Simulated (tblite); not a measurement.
## Geometry relaxation, with input and output: C₃H₁₁FSi₂

C₃H₁₁FSi₂, SMILES C[C@H](F)C([SiH3])[SiH3], computed with GFN2-xTB geometry optimisation, gas phase (tblite 0.8.0).

It belongs to a series of runs on one base structure; here: constitutional isomer.

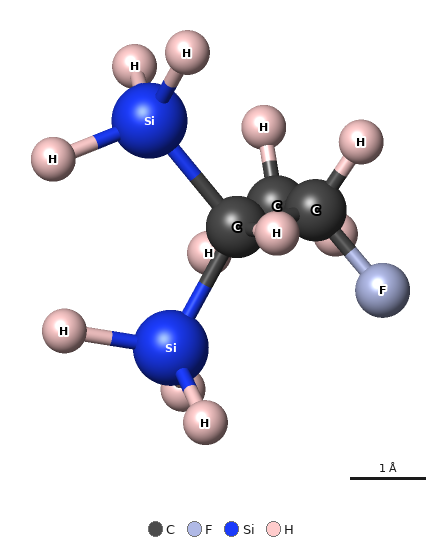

*The structure as given in the input (ball-and-stick view, seen at a tilt).*

Bond lengths as drawn: C–C 1.49 to 1.51 Å, C–F 1.40 Å, C–H 1.10 to 1.12 Å, C–Si 1.85 to 1.86 Å and H–Si 1.45 to 1.49 Å.

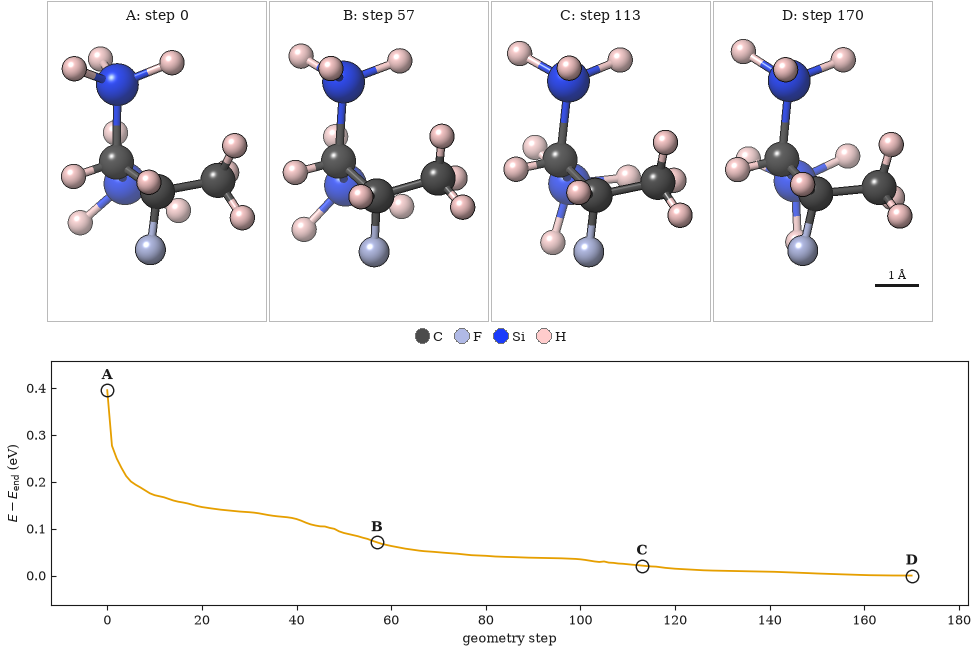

*Frames of the relaxation (ball-and-stick view, seen at a tilt) above the curves, on which the letters mark them (steps are counted from 0).*

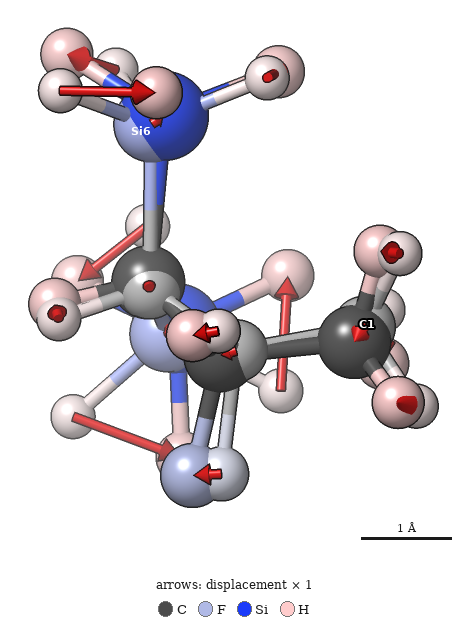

*Start (faint) and end (solid) with the displacements as red arrows, at true length (ball-and-stick view, seen at a tilt). The two geometries are laid on each other by the best rigid fit.*

Over 170 geometry steps the energy falls by 0.396 eV. Largest force component: 1.4 eV/Å at the start, 0.007 eV/Å at the end. The atom that moves furthest after the best rigid fit is H13 (1.34 Å). By element the largest moves are H 1.34 Å, F 0.33 Å, C 0.26 Å, Si 0.18 Å. Distances before and after: C4–Si5 1.861 → 1.913 Å, C4–Si6 1.852 → 1.903 Å, C1–H7 1.122 → 1.086 Å, C1–C2 1.492 → 1.518 Å. Among the angles that change: H12–Si5–H14 104.2° → 110.2°, H7–C1–H8 104.5° → 109.1°, H12–Si5–H13 112.9° → 108.9°. (Atoms are counted from 1 in the order of the input.)

These pictures come from the run below.

### Input file
```
{"job": {"kind": "relax", "xc": "GFN2-xTB", "basis": "xTB"}, "charge": 0, "multiplicity": 1}
C      0.911100    -1.399300    -0.798900
C      0.382700    -1.081700     0.559700
F     -0.549300    -2.087000     0.848700
C     -0.303700     0.258600     0.670400
Si    -1.787300     0.382500    -0.445700
Si     0.859800     1.683200     0.451600
H      1.999100    -1.134500    -0.876700
H      0.883400    -2.493200    -0.929500
H      0.326400    -0.952400    -1.627700
H      1.198600    -1.196300     1.317800
H     -0.704400     0.327900     1.710700
H     -1.826300     1.774600    -0.971100
H     -1.792900    -0.615000    -1.492400
H     -3.039700     0.247000     0.312300
H      1.981600     1.383000    -0.426300
H      0.099300     2.819500    -0.090500
H      1.354700     2.095100     1.777700
```

The first line tells a small driver script what to run in tblite; the rest is the geometry in Å.

Launched with:
```bash
OMP_NUM_THREADS=1 python <driver script> task.json out
```

### Log
```
step      E/eV     max force
  0    -549.87474    1.893
  1    -549.99329    0.670
  2    -550.02039    0.307
  3    -550.04037    0.325
  4    -550.05797    0.281
  5    -550.06954    0.209
  6    -550.07646    0.177
  7    -550.08223    0.190
  8    -550.08852    0.190
  9    -550.09473    0.168
 10    -550.09876    0.129
 11    -550.10099    0.091
 12    -550.10332    0.138
 13    -550.10672    0.173
 14    -550.11024    0.133
 15    -550.11269    0.116
 16    -550.11441    0.106
 17    -550.11645    0.126
 18    -550.11912    0.136
 19    -550.12192    0.117
 20    -550.12412    0.102
 21    -550.12570    0.090
 22    -550.12708    0.105
 23    -550.12850    0.080
 24    -550.12975    0.086
 25    -550.13079    0.072
 26    -550.13184    0.083
 27    -550.13290    0.078
 28    -550.13375    0.077
 29    -550.13441    0.066
 30    -550.13508    0.079
 31    -550.13603    0.094
 32    -550.13742    0.123
 33    -550.13927    0.111
 34    -550.14117    0.100
 35    -550.14272    0.094
 36    -550.14392    0.079
 37    -550.14487    0.068
 38    -550.14584    0.074
 39    -550.14730    0.110
 40    -550.14967    0.149
 41    -550.15323    0.188
 42    -550.15752    0.205
 43    -550.16111    0.148
 44    -550.16350    0.115
 45    -550.16527    0.117
 46    -550.16561    0.212
 47    -550.16853    0.153
 48    -550.17062    0.125
 49    -550.17597    0.136
 50    -550.17940    0.137
 51    -550.18174    0.118
 52    -550.18420    0.117
 53    -550.18643    0.159
 54    -550.18950    0.188
 55    -550.19208    0.196
 56    -550.19598    0.184
 57    -550.19938    0.143
 58    -550.20263    0.129
 59    -550.20499    0.109
 60    -550.20716    0.112
 61    -550.20911    0.102
 62    -550.21119    0.113
 63    -550.21292    0.116
 64    -550.21446    0.126
 65    -550.21579    0.079
 66    -550.21723    0.106
 67    -550.21829    0.085
 68    -550.21911    0.059
 69    -550.21970    0.071
 70    -550.22049    0.081
 71    -550.22147    0.100
 72    -550.22236    0.072
 73    -550.22303    0.062
 74    -550.22371    0.070
 75    -550.22467    0.086
 76    -550.22584    0.108
 77    -550.22683    0.079
 78    -550.22738    0.046
 79    -550.22771    0.048
 80    -550.22814    0.057
 81    -550.22889    0.061
 82    -550.22963    0.053
 83    -550.23012    0.048
 84    -550.23039    0.039
 85    -550.23063    0.039
 86    -550.23098    0.043
 87    -550.23141    0.046
 88    -550.23181    0.037
 89    -550.23208    0.031
 90    -550.23227    0.027
 91    -550.23244    0.024
 92    -550.23261    0.024
 93    -550.23278    0.030
 94    -550.23297    0.036
 95    -550.23321    0.036
 96    -550.23353    0.042
 97    -550.23389    0.052
 98    -550.23429    0.053
 99    -550.23481    0.056
100    -550.23564    0.080
101    -550.23692    0.084
102    -550.23856    0.076
103    -550.24021    0.087
104    -550.24132    0.078
105    -550.24021    0.164
106    -550.24268    0.072
107    -550.24323    0.073
108    -550.24461    0.085
109    -550.24517    0.075
110    -550.24606    0.073
111    -550.24716    0.064
112    -550.24816    0.108
113    -550.24931    0.096
114    -550.24999    0.053
115    -550.25084    0.058
116    -550.25128    0.058
117    -550.25270    0.076
118    -550.25392    0.084
119    -550.25484    0.092
120    -550.25569    0.062
121    -550.25629    0.049
122    -550.25706    0.049
123    -550.25746    0.051
124    -550.25800    0.049
125    -550.25851    0.054
126    -550.25906    0.047
127    -550.25945    0.039
128    -550.25969    0.037
129    -550.25991    0.033
130    -550.26018    0.039
131    -550.26052    0.037
132    -550.26076    0.047
133    -550.26097    0.036
134    -550.26115    0.024
135    -550.26131    0.027
136    -550.26146    0.033
137    -550.26159    0.035
138    -550.26171    0.033
139    -550.26185    0.029
140    -550.26203    0.045
141    -550.26229    0.058
142    -550.26266    0.054
143    -550.26309    0.045
144    -550.26349    0.047
145    -550.26387    0.043
146    -550.26414    0.080
147    -550.26450    0.061
148    -550.26501    0.038
149    -550.26556    0.038
150    -550.26589    0.034
151    -550.26627    0.035
152    -550.26667    0.036
153    -550.26711    0.039
154    -550.26743    0.038
155    -550.26761    0.053
156    -550.26789    0.036
157    -550.26819    0.030
158    -550.26861    0.041
159    -550.26890    0.041
160    -550.26925    0.036
161    -550.26949    0.043
162    -550.26966    0.025
163    -550.26981    0.023
164    -550.26997    0.020
165    -550.27009    0.016
166    -550.27016    0.014
167    -550.27021    0.016
168    -550.27025    0.017
169    -550.27028    0.011
170    -550.27030    0.009
```

### Trajectory as extended XYZ (Å, eV, eV/Å), 6 of the 171 frames kept, from step=0 to step=170
```
17
Properties=species:S:1:pos:R:3:forces:R:3 step=0 energy=-549.87474
C     0.9111   -1.3993   -0.7989    1.3620  -0.4730  -1.2260
C     0.3827   -1.0817    0.5597   -0.0010  -0.1520   0.6280
F    -0.5493   -2.0870    0.8487   -0.0130   0.1140   0.3090
C    -0.3037    0.2586    0.6704   -0.1380  -0.6350   1.1980
Si   -1.7873    0.3825   -0.4457   -1.4110   0.6130  -0.3950
Si    0.8598    1.6832    0.4516    0.6530   1.1910   0.2290
H     1.9991   -1.1345   -0.8767   -1.0380   0.0640  -0.0990
H     0.8834   -2.4932   -0.9295   -0.0680   0.3060  -0.0110
H     0.3264   -0.9524   -1.6277    0.5600  -0.1600   0.6020
H     1.1986   -1.1963    1.3178   -0.5420  -0.0230  -0.2620
H    -0.7044    0.3279    1.7107    0.2600  -0.0670  -0.4950
H    -1.8263    1.7746   -0.9711   -0.0270  -0.4320  -0.0790
H    -1.7929   -0.6150   -1.4924   -0.0630  -0.1000  -0.2540
H    -3.0397    0.2470    0.3123    0.1090  -0.1000   0.0110
H     1.9816    1.3830   -0.4263    0.0860  -0.0380  -0.0740
H     0.0993    2.8195   -0.0905    0.1910  -0.0370   0.0460
H     1.3547    2.0951    1.7777    0.0800  -0.0700  -0.1270
17
Properties=species:S:1:pos:R:3:forces:R:3 step=34 energy=-550.14117
C     0.9958   -1.4013   -0.7725    0.0670   0.0070  -0.0310
C     0.3075   -1.0691    0.5414    0.0240  -0.0660  -0.0350
F    -0.6961   -2.0205    0.7405   -0.0260   0.0210   0.0460
C    -0.3269    0.3124    0.6192   -0.0240  -0.0970  -0.0020
Si   -1.9241    0.3670   -0.4482    0.0010   0.0080  -0.0180
Si    0.9501    1.7151    0.4401   -0.0330  -0.0440   0.0130
H     1.9837   -0.9559   -0.7941    0.0630   0.0390  -0.0100
H     1.1069   -2.4805   -0.8665   -0.0430   0.0200   0.0360
H     0.4250   -1.0322   -1.6203   -0.0210  -0.0220   0.0240
H     1.0099   -1.2294    1.3732   -0.0300  -0.0090  -0.0060
H    -0.6868    0.4013    1.6519   -0.0370   0.0320  -0.0020
H    -2.0393    1.6842   -1.0839    0.0120  -0.0210   0.0330
H    -1.8949   -0.6594   -1.4905   -0.0210   0.0390   0.0080
H    -3.0734    0.1306    0.4299    0.0340   0.0120  -0.0480
H     1.9974    1.4188   -0.5355   -0.0040   0.0000  -0.0550
H     0.2792    2.9519    0.0531   -0.0400   0.0320   0.0170
H     1.5791    1.8789    1.7523    0.0790   0.0480   0.0280
17
Properties=species:S:1:pos:R:3:forces:R:3 step=68 energy=-550.21911
C     1.1016   -1.4323   -0.6095   -0.0090   0.0000  -0.0020
C     0.2419   -1.0918    0.5937   -0.0050   0.0280   0.0360
F    -0.7983   -2.0229    0.6465   -0.0060   0.0190   0.0170
C    -0.3601    0.3060    0.6044   -0.0220   0.0050   0.0120
Si   -1.9142    0.4146   -0.5165    0.0140  -0.0170   0.0070
Si    0.9213    1.6867    0.3433    0.0010  -0.0200  -0.0560
H     2.0075   -0.8339   -0.5994   -0.0090   0.0260  -0.0160
H     1.3780   -2.4836   -0.5651   -0.0120  -0.0250  -0.0260
H     0.5546   -1.2530   -1.5302    0.0020   0.0300  -0.0240
H     0.8204   -1.2704    1.5112    0.0060   0.0020   0.0330
H    -0.7407    0.4571    1.6220   -0.0220   0.0120  -0.0040
H    -2.0639    1.7993   -0.9757    0.0180  -0.0140   0.0050
H    -1.7983   -0.4663   -1.6784    0.0180   0.0200   0.0170
H    -3.0851    0.0478    0.2790   -0.0100  -0.0420  -0.0270
H     1.3688    1.7367   -1.0512    0.0220  -0.0160   0.0350
H     0.2925    2.9631    0.6842    0.0070  -0.0130   0.0250
H     2.0668    1.4548    1.2317    0.0070   0.0060  -0.0320
17
Properties=species:S:1:pos:R:3:forces:R:3 step=102 energy=-550.23856
C     1.0472   -1.4491   -0.5835   -0.0160  -0.0260   0.0010
C     0.2424   -1.0627    0.6443   -0.0440   0.0130   0.0260
F    -0.7947   -1.9877    0.7832   -0.0160  -0.0220  -0.0050
C    -0.3633    0.3308    0.6161   -0.0480   0.0210  -0.0020
Si   -1.8883    0.3943   -0.5453    0.0230   0.0630   0.0350
Si    0.9303    1.6938    0.3168   -0.0150  -0.0480   0.0060
H     1.9990   -0.9263   -0.5786   -0.0100   0.0080  -0.0350
H     1.2277   -2.5215   -0.5657    0.0590  -0.0280   0.0160
H     0.5040   -1.2141   -1.4938    0.0120   0.0480   0.0080
H     0.8579   -1.2053    1.5439    0.0200   0.0070   0.0200
H    -0.7686    0.5075    1.6203    0.0270   0.0100  -0.0040
H    -2.1975    1.8097   -0.7811   -0.0160  -0.0450   0.0210
H    -1.5730   -0.2339   -1.8295   -0.0450   0.0040   0.0000
H    -3.0245   -0.2689    0.0954    0.0490   0.0030  -0.0530
H     1.2750    1.7705   -1.1012    0.0290   0.0070  -0.0510
H     0.3730    2.9704    0.7631   -0.0060  -0.0090  -0.0010
H     2.1464    1.4048    1.0854   -0.0020  -0.0060   0.0170
17
Properties=species:S:1:pos:R:3:forces:R:3 step=136 energy=-550.26146
C     0.9865   -1.4904   -0.5598   -0.0050  -0.0030  -0.0040
C     0.2435   -1.0494    0.6897    0.0050   0.0000  -0.0030
F    -0.7724   -1.9736    0.9348   -0.0030   0.0020   0.0010
C    -0.3616    0.3427    0.6161    0.0030  -0.0070   0.0010
Si   -1.8700    0.4323   -0.5571    0.0130   0.0200  -0.0230
Si    0.9586    1.6679    0.2680   -0.0020  -0.0080  -0.0030
H     1.9310   -0.9584   -0.6322   -0.0120  -0.0010  -0.0120
H     1.1867   -2.5589   -0.5055    0.0030   0.0070   0.0070
H     0.3922   -1.2915   -1.4472   -0.0080  -0.0160   0.0050
H     0.9080   -1.1366    1.5621    0.0030  -0.0050   0.0040
H    -0.7601    0.5545    1.6157   -0.0020   0.0050  -0.0040
H    -2.4919    1.7421   -0.3411    0.0010  -0.0250  -0.0060
H    -1.4361    0.3416   -1.9560    0.0020   0.0070   0.0090
H    -2.8196   -0.6361   -0.2669   -0.0080  -0.0030   0.0100
H     1.3907    1.6163   -1.1312    0.0000   0.0190   0.0240
H     0.3888    2.9810    0.5655    0.0040   0.0000   0.0000
H     2.1186    1.4284    1.1351    0.0050   0.0070  -0.0060
17
Properties=species:S:1:pos:R:3:forces:R:3 step=170 energy=-550.27030
C     0.8857   -1.5475   -0.5765    0.0000  -0.0040  -0.0030
C     0.2651   -1.0302    0.7088    0.0060   0.0020  -0.0050
F    -0.7273   -1.9306    1.0958    0.0030   0.0000  -0.0030
C    -0.3442    0.3585    0.6114   -0.0030   0.0000   0.0000
Si   -1.8127    0.4370   -0.6115   -0.0010   0.0070  -0.0020
Si    0.9763    1.6970    0.3162   -0.0030  -0.0030  -0.0020
H     1.7355   -0.9293   -0.8506   -0.0070  -0.0010   0.0010
H     1.2227   -2.5724   -0.4336    0.0040  -0.0010  -0.0020
H     0.1530   -1.5318   -1.3792    0.0010   0.0000   0.0010
H     1.0053   -1.0723    1.5218    0.0010   0.0020   0.0060
H    -0.7719    0.5642    1.6000   -0.0040   0.0030   0.0040
H    -2.5678    1.6526   -0.3021   -0.0020   0.0040  -0.0020
H    -1.3174    0.5233   -1.9898    0.0040   0.0010  -0.0030
H    -2.6670   -0.7380   -0.4697   -0.0040  -0.0050   0.0060
H     1.4260    1.6933   -1.0777    0.0010  -0.0010   0.0020
H     0.4013    3.0010    0.6429   -0.0010  -0.0030   0.0000
H     2.1305    1.4371    1.1838    0.0040   0.0000   0.0010
```

### Summary

| quantity | value |
| --- | --- |
| outcome | converged |
| total energy | −550.2703 eV |
| hardware | 1 CPU thread, shared host |
| wall time | 1.1 s |
| peak memory | 0.18 GiB |

Hardware: one thread of Arm Neoverse V1. The machine was shared with other jobs.
